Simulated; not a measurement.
**2H-CrSTe monolayer in a perpendicular field**

Aim: how the 2H-CrSTe monolayer screens a field along its normal, and what the field does to its bands. A positive field points along +c.

Main program and level: unnamed code; plane-wave DFT, PBE-D3(BJ), built-in PAW.

### Step 1. The starting structure

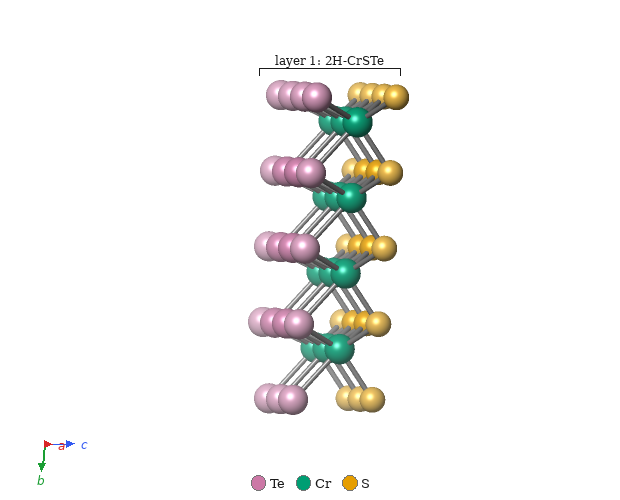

Start, viewed from the side, with the c axis across the page; tellurium pink, chromium teal, sulfur orange. 2×3×1 cells are drawn. Some periodic images of atoms are drawn too.

The cell holds 3 atoms: 1 Te, 1 Cr and 1 S. Its edges and angles: a = 3.365 Å, b = 3.365 Å, c = 37.174 Å, α = 90.0°, β = 90.0°, γ = 120.0°. Vacuum lies along c.

### Step 2. Relaxing the slab

The starting cell is a guess, so the in-plane lattice and the atoms are relaxed first, with the slab cut off from its images along the normal.

Contents of input.yaml:

```yaml
crystal:
  lattice:
    - [3.365, 0.0, 0.0]
    - [-1.6825, 2.9141754837, 0.0]
    - [0.0, 0.0, 37.1736110956]
  atoms:
    - { symbol: Te, position: [0.3333333333, 0.6666666667, 0.4586586962] }
    - { symbol: Cr, position: [0.0, 0.0, 0.507180115] }
    - { symbol: S, position: [0.3333333333, 0.6666666667, 0.5413413038] }
  periodic: [true, true, false]
kpoints:
  mp_grid: { grid: [12, 12, 1] }
hamiltonian:
  xc: pbe
  dispersion: d3bj
scf:
  occupations: { method: fermi_dirac, width: 0.05 }
  convergence: { dr2_threshold: 1.0e-09 }
relax:
  f_tol: 0.004
  max_steps: 90
  cell: {}
output:
  write_potential: true
  write_density: true
  volumetric_format: npy
```

Started as:

```sh
dft run input.yaml --threads 2 --pin off --max-ram 3072MiB --backend cpu --events-out ev --progress --plain --runs-dir out
```

Numbers of over 12 decimals in the logs are rounded to 6 here.

The program printed:

```text
Warning: relax.cell: scf.convergence.dr2_threshold = 1e-9 eV is looser than the 1.7552142292e-10 eV advised for a relaxation that steers and ends on the stress (1e-10 eV for each atom of the cell: 3, times the square of relax.cell.stress_2d_tol = 0.05 N/m over 13.1 Å (the atoms' height at the walk's start and 5 Å past either face), 3.824e-2 GPa, over a crystal's default 0.05). What an SCF threshold leaves in a stress goes as its square root, and in the free energy as the threshold itself, and one threshold admits the most on a small cell: [figures from the program's tests cut] Set scf.convergence.dr2_threshold to 1.7552142292e-10 eV or tighter. [rest of the remark cut]
Engine: dft, aarch64-unknown-linux-gnu
Pseudopotentials: kind: paw
Pseudopotential: Te, paw, valence charge 16, recommended cutoff 420 eV (normal), Te.paw
Pseudopotential: Cr, paw, valence charge 14, recommended cutoff 420 eV (normal), Cr.paw
Pseudopotential: S, paw, valence charge 6, recommended cutoff 420 eV (normal), S.paw
Functional definition: PBE
  parameter kappa = 0.804
  parameter beta = 0.066725
  exchange = pbe_x(kappa = kappa, mu = beta*pi^2/3)
  correlation = pbe_c(beta = beta)
Crystal: 3 atoms, lattice volume = 364.532 Å³
Basis set: ecut = 420 eV, 7193 PW (Γ), exchange–correlation on 48×48×500 points (8 copies of the dense FFT grid, shifted against one another)
Bands: 22, of which v1, the nominal top of the filled ones, is band 18 counted from 1 (17 counted from 0)
Symmetry: 6 space group operations
Space group: P3m1 (ITA 156), of the structure as read, at distance tolerance 7.1e-5 Å
k-points: 19 of 144 (time reversal used)
Non-local potential: Te, projectors of the file, l = 0: 2, l = 1: 2, l = 2: 2, l = 3: 2
Non-local potential: Cr, projectors of the file, l = 0: 3, l = 1: 2, l = 2: 3, l = 3: 1
Non-local potential: S, projectors of the file, l = 0: 2, l = 1: 2, l = 2: 2
PAW form: soft (Blöchl's): semilocal exchange-correlation on the pseudo side does not see the compensation charge
PAW one-centre angular grid: Te, 590 points (default); XC on 64 Gauss nodes
PAW one-centre angular grid: Cr, 590 points (default); XC on 64 Gauss nodes
PAW one-centre angular grid: S, 110 points (default); XC on 64 Gauss nodes
Initial density: superposition of atomic densities (neutral atoms: chi_scale 0, normalization atom), corrected by the library's trained network
Initial wavefunctions: pseudopotential atomic-orbital guess
Functional: x = pbe(κ = 0.804, μ = 0.219515), c = pbe(β = 0.066725)
SCF iter   1: F=—  HF=-11261.497082 eV  |F-HF|=—  |Δ(HF+E_count)|=         —  Δρ=2.12e-3  dr2=4.78e-2  ethr=1.77e-3  ⟨swp⟩=16.9  Hψ=3687  notcnv=0
preconditioner: auto → LDOS  [metal: Δε(μ)=0.072 eV  Ē_g=6.416 eV  σ=0.050 eV  W_gap=0.33  n_scr=20 (ndim 8)  ℏωp=8.3 eV  f_vac=0.805  D(μ)=1.80/eV (n_scr^D=10)  β→1.0]
SCF iter   2: F=—  HF=-11261.534555 eV  |F-HF|=—  |Δ(HF+E_count)|=   3.75e-2  Δρ=5.83e-3  dr2=5.39e-1  ethr=1.33e-4  ⟨swp⟩=4.3  Hψ=1093  notcnv=0
SCF iter   3: F=—  HF=-11261.500845 eV  |F-HF|=—  |Δ(HF+E_count)|=   3.37e-2  Δρ=2.08e-3  dr2=3.95e-2  ethr=1.33e-4  ⟨swp⟩=3.6  Hψ=770  notcnv=0
SCF iter   4: F=—  HF=-11261.497635 eV  |F-HF|=—  |Δ(HF+E_count)|=   3.21e-3  Δρ=2.46e-4  dr2=8.78e-4  ethr=1.10e-4  ⟨swp⟩=2.0  Hψ=618  notcnv=0
SCF iter   5: F=—  HF=-11261.497874 eV  |F-HF|=—  |Δ(HF+E_count)|=   2.38e-4  Δρ=1.45e-4  dr2=1.73e-4  ethr=2.44e-6  ⟨swp⟩=3.6  Hψ=881  notcnv=0
SCF iter   6: F=—  HF=-11261.497830 eV  |F-HF|=—  |Δ(HF+E_count)|=   4.41e-5  Δρ=6.62e-5  dr2=2.79e-5  ethr=4.80e-7  ⟨swp⟩=3.1  Hψ=734  notcnv=0
SCF iter   7: F=—  HF=-11261.497796 eV  |F-HF|=—  |Δ(HF+E_count)|=   3.38e-5  Δρ=2.19e-5  dr2=2.27e-6  ethr=7.74e-8  ⟨swp⟩=3.3  Hψ=851  notcnv=0
SCF iter   8: F=—  HF=-11261.497719 eV  |F-HF|=—  |Δ(HF+E_count)|=   7.72e-5  Δρ=5.16e-6  dr2=1.18e-7  ethr=6.29e-9  ⟨swp⟩=3.4  Hψ=802  notcnv=0
SCF iter   9: F=—  HF=-11261.497719 eV  |F-HF|=—  |Δ(HF+E_count)|=   2.22e-7  Δρ=2.04e-6  dr2=1.88e-8  ethr=3.28e-10  ⟨swp⟩=3.1  Hψ=867  notcnv=0
SCF iter  10: F=—  HF=-11261.497719 eV  |F-HF|=—  |Δ(HF+E_count)|=   1.68e-8  Δρ=7.08e-7  dr2=2.94e-9  ethr=5.23e-11  ⟨swp⟩=2.9  Hψ=812  notcnv=0
SCF iter  11: F=-11261.497719 eV  HF=-11261.497719 eV  |F-HF|=4.67e-9  |Δ(HF+E_count)|=   1.47e-8  Δρ=1.99e-7  dr2=2.05e-10  ethr=2.78e-12  ⟨swp⟩=12.4  Hψ=3226  notcnv=0
SCF 1 converged in 11 iterations: F = -11261.497719 eV  dr2 = 2.05e-10
  greatest PAW one-centre occupation: 1.000 electrons in one spin orbital (limit 2), on the Cr atom at site 1 (counted from 0), in its partial waves of l = 0
relax step   1: F+E_penalty+E_count = -11261.49771902 eV  Δ(F+E_penalty+E_count) = +0.000e0 eV  max|allowed force component| = 3.756e-1 eV/Å  Δτ_max = 0.0000 Å  P = -3.497 N/m  Ω = 364.532 Å³  fix = [c, alpha, beta]  reactions: c -0.000 N/m  (11 SCF iters, accepted)
Crystal: 3 atoms, lattice volume = 342.030 Å³
Basis set: ecut = 420 eV, 6809 PW (Γ), exchange–correlation on 48×48×500 points (8 copies of the dense FFT grid, shifted against one another)
Initial density: handed on by an earlier stage of this run
Initial wavefunctions: those handed on with the density
iter 1 solved again at ethr=2.62e-4 eV; its pass at ethr=3.10e-3 eV (dr2=9.43e-2 eV) is discarded
SCF iter   1: F=—  HF=-11261.613121 eV  |F-HF|=—  |Δ(HF+E_count)|=         —  Δρ=4.52e-3  dr2=9.53e-2  ethr=2.62e-4  ⟨swp⟩=2.8  Hψ=3762  notcnv=0
preconditioner: auto → LDOS  [insulator: Δε(μ)=0.321 eV  Ē_g=6.647 eV  σ=0.050 eV  W_gap=0.92  n_scr=22 (ndim 8)  ℏωp=8.5 eV  f_vac=0.801  D(μ)=0.09/eV (n_scr^D=2)  ε∞_Penn≈2.6  β→1.0]
SCF iter   2: F=—  HF=-11261.657968 eV  |F-HF|=—  |Δ(HF+E_count)|=   4.48e-2  Δρ=1.12e-2  dr2=5.49e-1  ethr=2.62e-4  ⟨swp⟩=3.4  Hψ=904  notcnv=0  recentre
SCF iter   3: F=—  HF=-11261.605089 eV  |F-HF|=—  |Δ(HF+E_count)|=   5.29e-2  Δρ=3.27e-3  dr2=5.40e-2  ethr=2.62e-4  ⟨swp⟩=3.6  Hψ=1162  notcnv=0
SCF iter   4: F=—  HF=-11261.600800 eV  |F-HF|=—  |Δ(HF+E_count)|=   4.29e-3  Δρ=5.06e-4  dr2=2.08e-3  ethr=1.50e-4  ⟨swp⟩=2.2  Hψ=609  notcnv=0
SCF iter   5: F=—  HF=-11261.600794 eV  |F-HF|=—  |Δ(HF+E_count)|=   5.95e-6  Δρ=2.42e-4  dr2=2.27e-4  ethr=5.78e-6  ⟨swp⟩=3.3  Hψ=834  notcnv=0
SCF iter   6: F=—  HF=-11261.600826 eV  |F-HF|=—  |Δ(HF+E_count)|=   3.19e-5  Δρ=6.78e-5  dr2=1.43e-5  ethr=6.30e-7  ⟨swp⟩=2.7  Hψ=712  notcnv=0
SCF iter   7: F=—  HF=-11261.600799 eV  |F-HF|=—  |Δ(HF+E_count)|=   2.71e-5  Δρ=1.29e-5  dr2=3.73e-7  ethr=3.96e-8  ⟨swp⟩=3.5  Hψ=954  notcnv=0
SCF iter   8: F=—  HF=-11261.600718 eV  |F-HF|=—  |Δ(HF+E_count)|=   8.07e-5  Δρ=8.60e-6  dr2=3.36e-7  ethr=1.04e-9  ⟨swp⟩=3.5  Hψ=947  notcnv=0
[...]
preconditioner: auto → Resta (q_TF=auto, 1.881 Å⁻¹)  ε∞=2.6  [insulator: Δε(μ)=0.408 eV  Ē_g=6.699 eV  σ=0.050 eV  W_gap=0.97  n_scr=22 (ndim 8)  ℏωp=8.6 eV  f_vac=0.802  D(μ)=0.05/eV (n_scr^D=0)  ε∞_Penn≈2.6  vacuum switching on, ρ_ref=3.3e-3 e/Å³]
SCF iter   2: F=—  HF=-11261.601952 eV  |F-HF|=—  |Δ(HF+E_count)|=   5.06e-4  Δρ=1.07e-3  dr2=5.24e-3  ethr=1.11e-5  ⟨swp⟩=2.1  Hψ=567  notcnv=0
SCF iter   3: F=—  HF=-11261.602303 eV  |F-HF|=—  |Δ(HF+E_count)|=   3.50e-4  Δρ=1.35e-3  dr2=1.04e-2  ethr=1.11e-5  ⟨swp⟩=2.8  Hψ=773  notcnv=0
SCF iter   4: F=—  HF=-11261.601558 eV  |F-HF|=—  |Δ(HF+E_count)|=   7.45e-4  Δρ=1.44e-4  dr2=8.76e-5  ethr=1.11e-5  ⟨swp⟩=2.4  Hψ=561  notcnv=0
SCF iter   5: F=—  HF=-11261.601560 eV  |F-HF|=—  |Δ(HF+E_count)|=   2.63e-6  Δρ=9.77e-5  dr2=4.25e-5  ethr=2.43e-7  ⟨swp⟩=3.6  Hψ=858  notcnv=0
SCF iter   6: F=—  HF=-11261.601541 eV  |F-HF|=—  |Δ(HF+E_count)|=   1.92e-5  Δρ=4.87e-5  dr2=9.46e-6  ethr=1.18e-7  ⟨swp⟩=2.7  Hψ=751  notcnv=0
SCF iter   7: F=—  HF=-11261.601542 eV  |F-HF|=—  |Δ(HF+E_count)|=   8.41e-7  Δρ=1.75e-5  dr2=1.29e-6  ethr=2.63e-8  ⟨swp⟩=2.2  Hψ=598  notcnv=0
SCF iter   8: F=—  HF=-11261.601456 eV  |F-HF|=—  |Δ(HF+E_count)|=   8.55e-5  Δρ=4.22e-6  dr2=5.13e-8  ethr=3.59e-9  ⟨swp⟩=3.3  Hψ=976  notcnv=0
SCF iter   9: F=—  HF=-11261.601456 eV  |F-HF|=—  |Δ(HF+E_count)|=   1.64e-9  Δρ=1.20e-6  dr2=5.40e-9  ethr=1.42e-10  ⟨swp⟩=3.6  Hψ=974  notcnv=0
SCF iter  10: F=—  HF=-11261.601456 eV  |F-HF|=—  |Δ(HF+E_count)|=   1.38e-9  Δρ=5.50e-7  dr2=1.34e-9  ethr=2.78e-12  ⟨swp⟩=12.8  Hψ=3453  notcnv=0
SCF iter  11: F=-11261.601456 eV  HF=-11261.601456 eV  |F-HF|=2.29e-10  |Δ(HF+E_count)|=  7.64e-10  Δρ=6.89e-8  dr2=1.68e-11  ethr=2.78e-12  ⟨swp⟩=10.4  Hψ=2562  notcnv=0
SCF 3 converged in 11 iterations: F = -11261.601456 eV  dr2 = 1.68e-11
relax step   3: F+E_penalty+E_count = -11261.60145638 eV  Δ(F+E_penalty+E_count) = -7.385e-4 eV  max|allowed force component| = 3.296e-1 eV/Å  Δτ_max = 0.0141 Å  P = +0.488 N/m  Ω = 335.661 Å³  energy of the carried Pulay correction = +9.387e-4 eV  fix = [c, alpha, beta]  reactions: c +0.000 N/m  (11 SCF iters, accepted)
[...]
relax step   4: F+E_penalty+E_count = -11261.60526495 eV  Δ(F+E_penalty+E_count) = -3.809e-3 eV  max|allowed force component| = 3.331e-2 eV/Å  Δτ_max = 0.0124 Å  P = -0.067 N/m  Ω = 337.253 Å³  energy of the carried Pulay correction = +8.849e-4 eV  fix = [c, alpha, beta]  reactions: c -0.000 N/m  (9 SCF iters, accepted)
[...]
relax step   5: F+E_penalty+E_count = -11261.60521946 eV  Δ(F+E_penalty+E_count) = +4.549e-5 eV  max|allowed force component| = 5.133e-2 eV/Å  Δτ_max = 0.0040 Å  P = +0.054 N/m  Ω = 337.087 Å³  energy of the carried Pulay correction = +8.905e-4 eV  fix = [c, alpha, beta]  (7 SCF iters, rejected (line search))
[...]
relax step   6: F+E_penalty+E_count = -11261.60531626 eV  Δ(F+E_penalty+E_count) = -5.130e-5 eV  max|allowed force component| = 2.691e-4 eV/Å  Δτ_max = 0.0014 Å  P = +0.001 N/m  Ω = 337.080 Å³  energy of the carried Pulay correction = +8.907e-4 eV  fix = [c, alpha, beta]  reactions: c +0.000 N/m  (7 SCF iters, accepted)
Initial wavefunctions: pseudopotential atomic-orbital guess (no wavefunctions were taken with the density)
iter 1 solved again at ethr=2.99e-7 eV; its pass at ethr=3.10e-3 eV (dr2=1.08e-4 eV) is discarded
SCF iter   1: F=—  HF=-11261.604556 eV  |F-HF|=—  |Δ(HF+E_count)|=         —  Δρ=2.88e-5  dr2=3.45e-7  ethr=2.99e-7  ⟨swp⟩=6.1  Hψ=5439  notcnv=0
preconditioner: auto → LDOS  [insulator: Δε(μ)=0.356 eV  Ē_g=6.659 eV  σ=0.050 eV  W_gap=0.94  n_scr=22 (ndim 8)  ℏωp=8.6 eV  f_vac=0.802  D(μ)=0.08/eV (n_scr^D=2)  ε∞_Penn≈2.7  β→1.0]
SCF iter   2: F=—  HF=-11261.604466 eV  |F-HF|=—  |Δ(HF+E_count)|=   8.96e-5  Δρ=3.84e-5  dr2=6.09e-6  ethr=9.58e-10  ⟨swp⟩=4.2  Hψ=1117  notcnv=0
SCF iter   3: F=—  HF=-11261.604466 eV  |F-HF|=—  |Δ(HF+E_count)|=   5.44e-7  Δρ=3.85e-5  dr2=7.81e-6  ethr=9.58e-10  ⟨swp⟩=3.5  Hψ=904  notcnv=0
SCF iter   4: F=—  HF=-11261.604466 eV  |F-HF|=—  |Δ(HF+E_count)|=   1.48e-7  Δρ=7.09e-6  dr2=2.31e-7  ethr=9.58e-10  ⟨swp⟩=3.8  Hψ=1027  notcnv=0
SCF iter   5: F=—  HF=-11261.604466 eV  |F-HF|=—  |Δ(HF+E_count)|=   3.64e-8  Δρ=9.39e-7  dr2=9.12e-9  ethr=6.42e-10  ⟨swp⟩=2.5  Hψ=551  notcnv=0
SCF iter   6: F=-11261.604466 eV  HF=-11261.604466 eV  |F-HF|=1.04e-8  |Δ(HF+E_count)|=   1.15e-8  Δρ=3.14e-7  dr2=4.24e-10  ethr=2.78e-12  ⟨swp⟩=14.6  Hψ=4397  notcnv=0
SCF 7 converged in 6 iterations: F = -11261.604466 eV  dr2 = 4.24e-10
relax step   7: F+E_penalty+E_count = -11261.60446564 eV  Δ(F+E_penalty+E_count) = +8.506e-4 eV  max|allowed force component| = 2.369e-4 eV/Å  Δτ_max = 0.0000 Å  P = +0.002 N/m  Ω = 337.080 Å³  fix = [c, alpha, beta]  reactions: c +0.000 N/m  stress off target by 1.88e-3 N/m on what of the cell is left free  SCF on the basis re-selected at this cell (its energy is not comparable with the rows above)  (6 SCF iters)
basis re-selected at this cell: Δ(F+E_penalty+E_count) = +8.506e-4 eV, ΔP = +0.001 N/m vs the last step (what re-selecting the basis moved, of the pressure what is left beyond the Pulay correction that the steps carried, after the strain that the cell walked since its last selection, with what the two solves' SCF thresholds leave and, on support functions, any second-order correction that the steps lacked; it is no m [...]
SCF converged after 6 iterations
Free energy (F): -11261.604466 eV
Harris-Foulkes:  -11261.604466 eV  (|F-HF|=1.04e-8)
Internal energy: -11261.603400 eV  (E = F + TS)
E sigma→0 (E₀):  -11261.603933 eV
Entropy (-TS):   -0.001066 eV (-0.355 meV/atom)
Fermi energy:    -4.776377 eV
--- Per-component energies (eV) ---
  E_band       = -1043.029075
  E_kinetic    = 633.140838
  E_local      = -103582.012248  (includes V_loc(G=0)·N_el)
  E_nonlocal   = -202.387479
  E_hartree    = 51552.197291
  E_xc         = -361.980771
  E_vxc        = -370.994048  (∫ρ·V_xc dr)
  E_paw        = -6458.200333  (= ΣΔE_a)
  E_vpaw       = -625.168640  (= ΣTr[D̂ρ^β])
  E_aug_tail   = 0.000179  (compensation charges beyond the density's cutoff)
  E_ewald      = 47158.586839
  E_disp       = -0.947717  (pairwise vdW)
  E_smearing   = -0.001066  (= −TS)
  E_closure    = -0.000000  (closes the sum)
  Σ components = -11261.604466   (vs F -11261.604466, Δ=0.00e0)
--- Forces (eV/Å), atoms counted from 1 ---
  atom   1  Te     0.00000000    -0.00000000    -0.00000408
  atom   2  Cr     0.00000000     0.00000000    -0.00023585
  atom   3  S      0.00000000    -0.00000000     0.00023544
  max |Σ_I F_I| component: 4.49e-6 eV/Å
--- 2D stress c σ (N/m, compression-positive) ---
        0.001879       0.000000       0.000000
        0.000000       0.001879       0.000000
        0.000000       0.000000       0.000000
  P = ½ c Tr σ = 0.0019 N/m
--- Band table (eV; the first three rows and the last of 19) ---
  k-point 0: bands = [... 14 lower, -7.3140, -5.8534, -5.8534, -4.9609, -2.6586, -2.6586, -1.5270, -1.2554]
  k-point 1: bands = [... 14 lower, -7.2974, -5.9935, -5.9142, -4.9846, -2.8833, -2.6868, -2.0634, -1.4751]
  k-point 2: bands = [... 14 lower, -7.2820, -6.4852, -6.0258, -5.1467, -3.4459, -3.1343, -2.8804, -1.8459]
  k-point 18: bands = [... 14 lower, -8.6407, -8.4649, -6.7203, -5.4098, -4.6054, -3.7600, -3.4160, -2.0360]
  the weakly bound empty levels are not read free of the cell's end (no_gap_told)
--- Relaxed structure (6 steps of the walk, 5 accepted, 1 SCFs on fresh bases) ---
  F+E_penalty+E_count = -11261.60446564 eV   max|allowed force component| = 2.369e-4 eV/Å   (the final SCF, on the basis selected at the relaxed cell)
  cell:  # Å, volume = 337.0804 Å³
    - [3.235818, 0, 0]
    - [-1.617909, 2.802300, 0]
    - [0, 0, 37.1736110956]
  atoms:
    - { symbol: Te, position: [0.333333, 0.666667, 0.457525] }
    - { symbol: Cr, position: [-5.472558888069401e-19, -3.700743415524894e-17, 0.506511] }
    - { symbol: S, position: [0.333333, 0.666667, 0.543144] }
```

The job ended after 1.7 min (2 threads of Arm Neoverse N1, shared host; peak memory 0.58 GiB; 3.3 min of CPU time).

This run has no spin polarisation, although Cr can carry a moment.

The steps of the relaxation:

```tsv
step	energy less that of the first step (eV)	largest force component (eV/Å)	volume (Å³)
1	0.0000	0.3756	364.53
2	-0.1030	0.1150	342.03
3	-0.1037	0.3296	335.66
4	-0.1075	0.0333	337.25
5	-0.1075	0.0513	337.09
6	-0.1076	0.0003	337.08
7*	-0.1067	0.0002	337.08
```

Relaxation steps marked * repeat the geometry before them on a plane-wave basis chosen anew for their cell, so energy and pressure can jump there. Relaxation step 5 was tried and not accepted.

The run keeps the 6 symmetry operations that it works with, so distortions that break them were not tested.

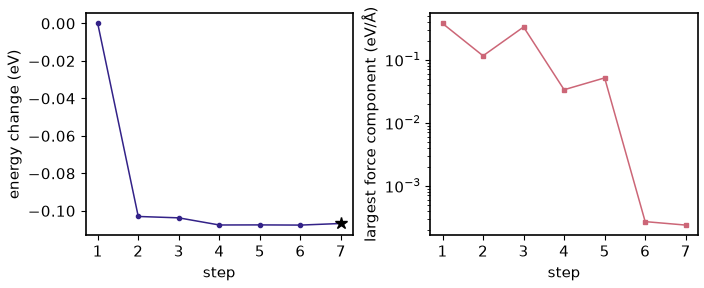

Energy and largest force along the relaxation. Stars mark steps on a basis chosen anew.

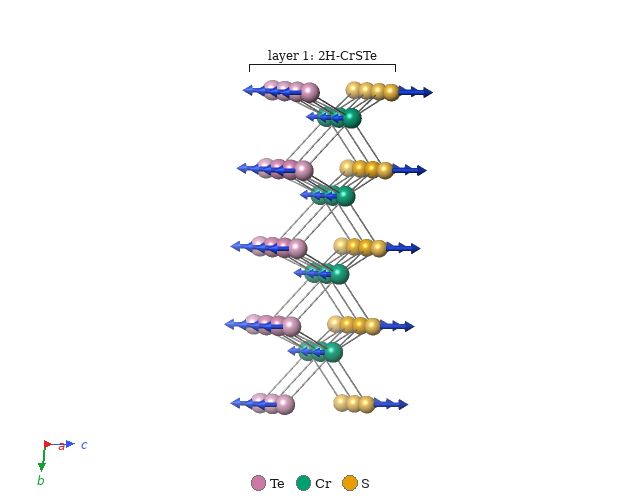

Displacements in the relaxation, exaggerated, measured against the changing cell; the longest in the cell stands for 0.07 Å. 2×3×1 cells are drawn. Some periodic images of atoms are drawn too.

```tsv
cell as run	before	after	change
a (Å)	3.365	3.236	-3.8 %
b (Å)	3.365	3.236	-3.8 %
```

The atoms that moved most (Å, along periodic axes as changes of fractional coordinates times the final cell, across vacuum about the mean position):

```tsv
atom	dx	dy	dz	length
S3	0.000	0.000	0.067	0.067
Te1	0.000	0.000	-0.042	0.042
Cr2	0.000	0.000	-0.025	0.025
```

Final coordinates:

```xyz
3
Lattice="3.2358 0.0000 0.0000 -1.6179 2.8023 0.0000 0.0000 0.0000 37.1736" Properties=species:S:1:pos:R:3
Te    0.0000    1.8682   17.0079
Cr    0.0000    0.0000   18.8288
S     0.0000    1.8682   20.1906
```

This step gave:

| Property | Result |
| --- | --- |
| energy at zero smearing | -11261.6039 eV |

The lattice constant a goes from 3.365 to 3.236 Å.

(Part 1 of 2 ends here.)

[Logs are printed without paths, hosts, clocks, repeated set-up lines and the standing remarks that a program may print on its own settings, such as how far it seeks lower states.]

[Hosts, paths, dates, database ids (printed as entryN), source tags and the programs' standing remarks are cut or masked in the printed files.]

[Maps of the electrostatic potential energy from the program leave out the sawtooth potential of an applied field or a dipole correction, so their vacuum need not be flat; planar profiles and work functions include it.]
